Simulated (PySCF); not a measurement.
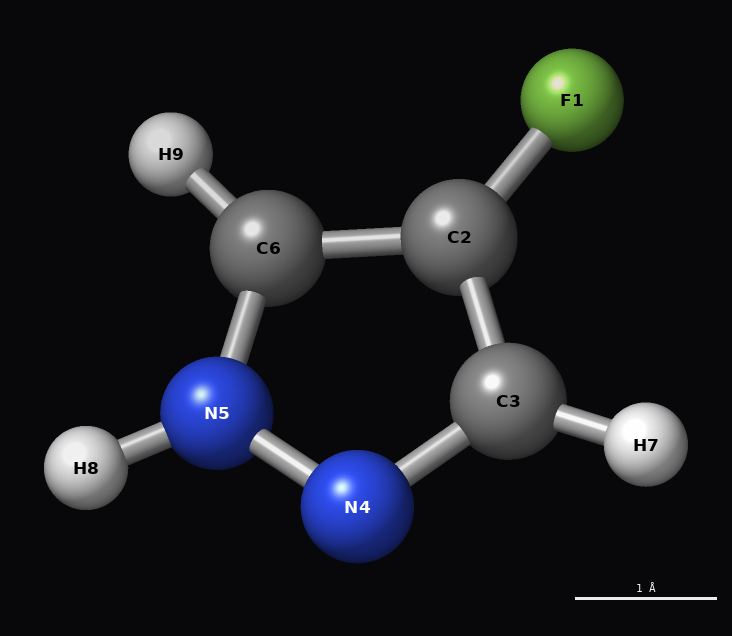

Computed geometry: PBE0-D3(BJ)/def2-SVP optimisation. No frequency run is at hand to confirm it as a minimum.

Estimate the angles F1–C2–C3, F1–C2–C6, C3–C2–C6, C2–C3–N4, C2–C3–H7, N4–C3–H7, C3–N4–N5, N4–N5–C6, N4–N5–H8, C6–N5–H8, C2–C6–N5, C2–C6–H9, N5–C6–H9.

```
   angle  degrees
F1–C2–C3    127.1
F1–C2–C6    126.7
C3–C2–C6    106.1
C2–C3–N4    110.1
C2–C3–H7    128.6
N4–C3–H7    121.3
C3–N4–N5    105.3
N4–N5–C6    114.1
N4–N5–H8    119.2
C6–N5–H8    126.7
C2–C6–N5    104.4
C2–C6–H9    132.0
N5–C6–H9    123.7
```

Timing: the PBE0-D3(BJ)/def2-SVP geometry optimisation behind this (9 atoms in its input) took 28 s (wall time) on one thread of Intel Xeon Platinum 8488C, with a peak memory of 0.41 GiB. The host was shared with other jobs.
